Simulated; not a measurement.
# The potential step between two gates: 1T-SiS2 bilayer, AA

Two oppositely charged gates put a neutral stack in a displacement field D. The voltage between them is D/ε₀ times an electrical distance, shorter than the real one because the stack screens.

Set-up. Plane waves with PAW datasets (the program's set soft_2), PBE-D3(BJ); isolated slab, charged sheets 6 Å from the outer atoms behind model barriers, atoms held. Voltages count from the uncharged case.

| run | D/ε₀ (V/nm) | step in an electron's potential, upper less lower gate (eV) |
| --- | --- | --- |
| run 1 | 0.000 | 0.000 |
| run 2 | 0.543 | 0.607 |
| run 3 | 1.086 | 1.215 |
| run 4 | 2.171 | 2.429 |
| run 5 | 4.343 | ? |

Q: Estimate the withheld value from the rows shown.

A least-squares line through the 4 rows shown has slope 1.1189 and intercept −0.0002; no row lies more than 0.001 eV off it. The size of the slope, 1.119 nm, is the electrical distance; the sheets are 2.042 nm apart, and screening reaches beyond the outer atoms. At 4.343 it gives 1.1189 × 4.343 + (−0.0002) = 4.859 eV, beyond the rows fitted. Rounding and scatter of the rows alone allow about ±0.003 eV there.

The run itself gives 4.855 eV: a miss of −0.004 eV, or 0.1 % of the value. Screening stays linear to within 1 % over this range.

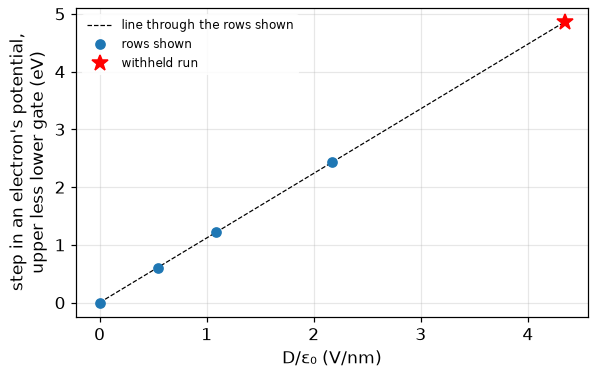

The fit and the withheld run.

Caveats: The gates are model sheets, not atoms.

Wall times in the study that this comes from, which may hold more runs than are used here (PBE-D3(BJ), SiS2, 6 atoms, cutoff 420 eV), all on 2 threads of Arm Neoverse N1, shared host:

| run | k-mesh | runs | wall time |
| --- | --- | --- | --- |
| cell relaxation | 12×12×1 | 1 | 2 min |
| SCF, bands and DOS | 24×24×1 | 3 | 100 s to 2 min each |
| SCF and bands | 24×24×1 | 2 | 1.7 min each |
